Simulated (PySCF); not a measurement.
**C4H11NOSi2: density, localisation and related maps**

```csv
atom,x (Å),y (Å),z (Å)
C,3.2776,0.1087,0.6575
C,1.9730,-0.4206,0.1195
O,1.7309,-1.6024,-0.0429
N,1.0201,0.4692,-0.2019
Si,-0.4283,-0.3296,-0.8032
C,-1.7944,1.0115,-0.9261
Si,-2.7427,0.2635,0.5584
C,-1.4538,-1.1576,0.5790
H,3.0952,0.7541,1.5145
H,3.7803,0.6907,-0.1131
H,3.9141,-0.7204,0.9531
H,1.1793,1.4555,-0.0859
H,-0.0929,-1.0271,-2.0389
H,-1.4867,2.0473,-0.8168
H,-2.3457,0.9496,-1.8591
H,-2.7268,1.1072,1.7581
H,-4.1158,-0.1553,0.2708
H,-0.9315,-1.3134,1.5185
H,-1.8619,-2.1215,0.2910
```

Geometry: GFN2-xTB.

The calculation used PBE0/pcSseg-1, SCF density, gas phase, non-relativistic (PySCF).

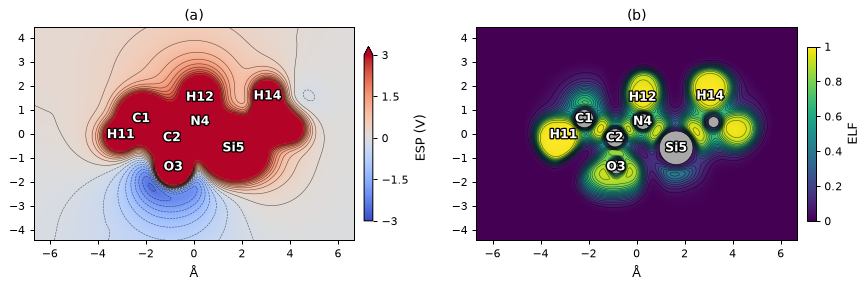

Figure 1. (a) electrostatic potential; (b) ELF on the plane of atoms C2, N4 and Si5. Grey discs cover the atomic cores in the ELF map.

What do the fields say about this system?

The section cuts through C, O, N, Si and H sites.
C–O (1.22 Å): the ELF peaks at about 0.85 between the atoms; a multiple bond.
C–N (1.34 Å): the ELF peaks at about 0.90 between the atoms (localised, covalent bonding).
C–C (1.51 Å): the ELF peaks at about 0.95 between the atoms: localised, covalent bonding.
Si–N (1.76 Å): the ELF peaks at about 0.95 between the atoms: a shared but strongly polarised pair.
N–H (1.01 Å): the ELF climbs to about 1 towards the hydrogen, as it does in any bond to H; an ordinary covalent bond to hydrogen.
The ELF also peaks beside O3, away from the bonds: lone-pair regions.
In this plane, outside the dense part of the molecule, the potential is most negative (−2.5 V) near O3.

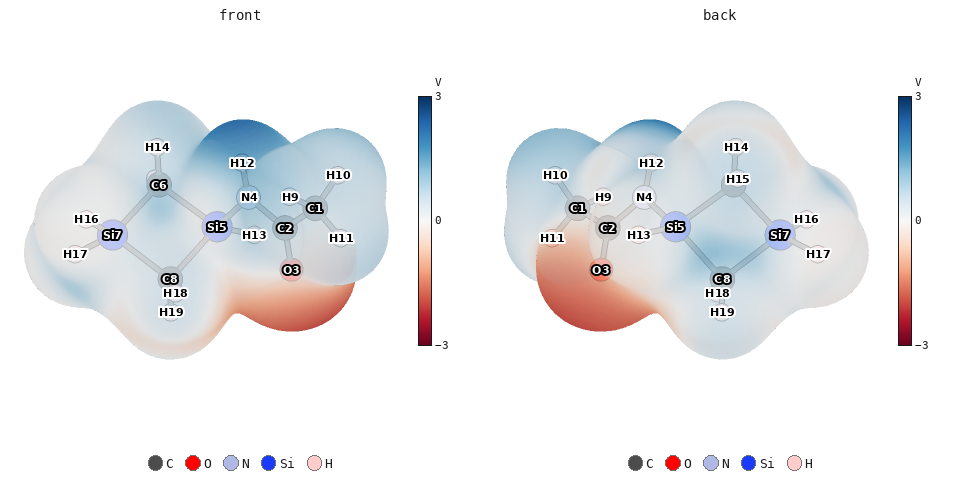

Figure 2. The electrostatic potential painted on the density surface at 0.002 e/bohr³, seen from the front and from behind; red is negative and blue positive.

Describe the electrostatic potential map.

The most negative region (about −1.9 V) lies over O3, the most positive (about +2.2 V) over H12. O3 is a likely acceptor of a hydrogen bond.

The PBE0/pcSseg-1 NMR shielding run behind this (19 atoms in its input) needed 30 s of wall time on one thread of AMD EPYC 9R45, with a peak memory of 0.93 GiB. The host was shared, so the time is rough.
